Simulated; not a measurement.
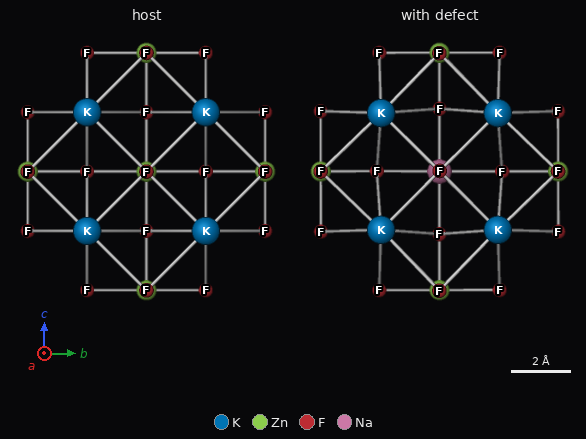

Left: perfect KZnF₃. Right: the same region with one point defect, after relaxing the atoms in a supercell of 40 sites. The picture is a ball-and-stick view of the atoms within 4.6 Å of one point, in a slice 4.2 Å thick across the line of sight, seen along the a axis.

These are results of an electronic-structure code, DFT, PBEsol, PAW, plane waves, not measurements. Settings: plane-wave cutoff 420 eV; k-point mesh 1 × 1 × 1; mesh shifted by (0.25, 0.25, 0.25); no spin polarisation. Fermi-Dirac smearing of 0.01 eV. A uniform background neutralises the charged cell. The axes drawn are those of the host's conventional cell.

**What kind of defect was made?**

A zinc atom is replaced by sodium.

The charge state of the cell is −1.

**What does the relaxation do around it?**

In the host the Zn atom has 6 F at 2.03 Å; the Na atom ends with 6 F at 2.14 Å. Of the host's atoms, a fluorine atom moves furthest from its site, by 0.12 Å.

Limits of the set-up: the periodic images lie only 8.1 Å apart, so the values are limited by the cell's size; the cell is charged, on a uniform background, and energies carry no finite-size correction.

The PBEsol relaxation behind this (40 atoms in its input) took 3 s (wall time) on one NVIDIA GB200 GPU, with 8 threads of Arm Neoverse V2. Command: `dft run in.yaml --threads 8 --pin off --max-ram 118750MiB --runs-dir r --events-out ev --progress --plain --backend cuda --devices 0, --max-vram 170GiB`. The machine was shared with other jobs. The program was a development build.
